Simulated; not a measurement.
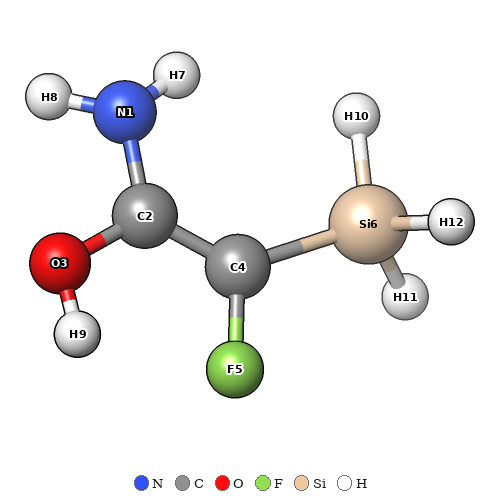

The system is C2H6FNOSi, SMILES NC(O)=C(F)[SiH3]; the picture shows the reference structure. First axis: dihedral N1–C2–C4–Si6. Second axis: dihedral N1–C2–O3–H9. Nothing is relaxed (all other coordinates rigid). Grid: 18 × 18 points. Points are written as (first, second). All energies are given in kcal/mol relative to the lowest grid point. Energies and slopes of some neighbouring points disagree (a jump in structure or state, or too coarse a mesh). The dihedral twists a double bond; near 90° a spin-restricted reference is unreliable. Level of theory: RHF/def2-SVP.

Its coordinates:

```yaml
atoms:
  - { symbol: N, position_ang: [-1.4607, 0.2225, 1.0405] }
  - { symbol: C, position_ang: [-0.2596, 0.7617, 0.6750] }
  - { symbol: O, position_ang: [-0.0099, 1.8910, 1.3252] }
  - { symbol: C, position_ang: [0.5901, 0.2765, -0.2483] }
  - { symbol: F, position_ang: [1.6858, 1.0864, -0.4544] }
  - { symbol: Si, position_ang: [0.5455, -1.2489, -1.3082] }
  - { symbol: H, position_ang: [-1.6321, -0.7282, 0.7909] }
  - { symbol: H, position_ang: [-1.7596, 0.4694, 1.9623] }
  - { symbol: H, position_ang: [0.8127, 2.2540, 1.0244] }
  - { symbol: H, position_ang: [-0.6270, -2.0614, -0.8952] }
  - { symbol: H, position_ang: [1.7760, -2.0539, -1.1307] }
  - { symbol: H, position_ang: [0.4157, -0.9242, -2.7479] }
```

Range: dihedral N1–C2–C4–Si6 from −180 to 160°; dihedral N1–C2–O3–H9 from −180 to 160°.

Question: What landscape does the calculation give?

Answer: The lowest grid point is at (0°, −180°). Some other grid points that lie below all their computed neighbours, which need not make them true minima: (−180°, −180°) (1.6 kcal/mol higher); (−180°, −60°) (4.3 kcal/mol higher); (0°, −40°) (9 kcal/mol higher). The highest grid point, (−100°, −80°), lies 81 kcal/mol above the lowest. At the lowest point F5···H9 is 2.08 Å, a hydrogen-bond distance.

```csv
"dihedral N1–C2–O3–H9 ↓, dihedral N1–C2–C4–Si6 →",−160,−120,−80,−40,0,40,80,120,160
140,11,48,62,20,4,24,68,39,7
100,13,54,73,27,10,29,77,47,10
60,12,50,77,30,12,29,75,52,12
20,12,49,70,28,12,29,71,48,12
−20,13,52,65,23,10,31,73,41,8
−60,12,56,68,22,9,32,80,42,7
−100,11,51,70,23,8,30,77,46,9
−140,8,44,63,19,3,24,65,42,8
−180,7,41,56,16,0,20,60,36,5
```

The table holds every second grid line.

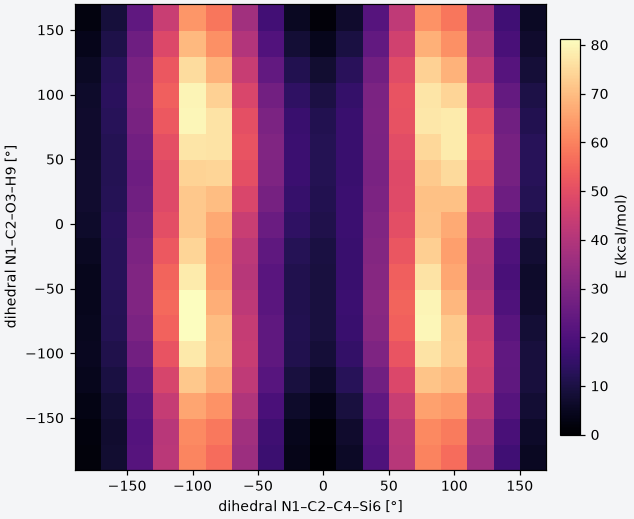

Drawn: one coloured cell a grid point.

Time for the 324 points that were run: 16 min on 1 thread of Arm Neoverse V2 (shared host).
